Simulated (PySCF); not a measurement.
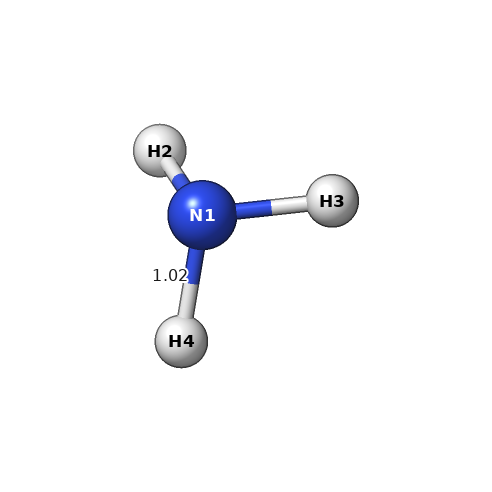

The numbers beside the sticks are distances in Å. Sticks don't show bond order. The computed structure is the end point of a PBE0-D3(BJ)/def2-SVP optimisation. No frequency run is at hand to confirm it as a minimum.

Q: Assign a bond order to each marked bond.

A: N1–H4 single.

Q: Give the structure as SMILES.

A: N

The PBE0-D3(BJ)/def2-SVP geometry optimisation behind this (4 atoms in its input) took 1 s of wall time on one thread (processor not recorded).
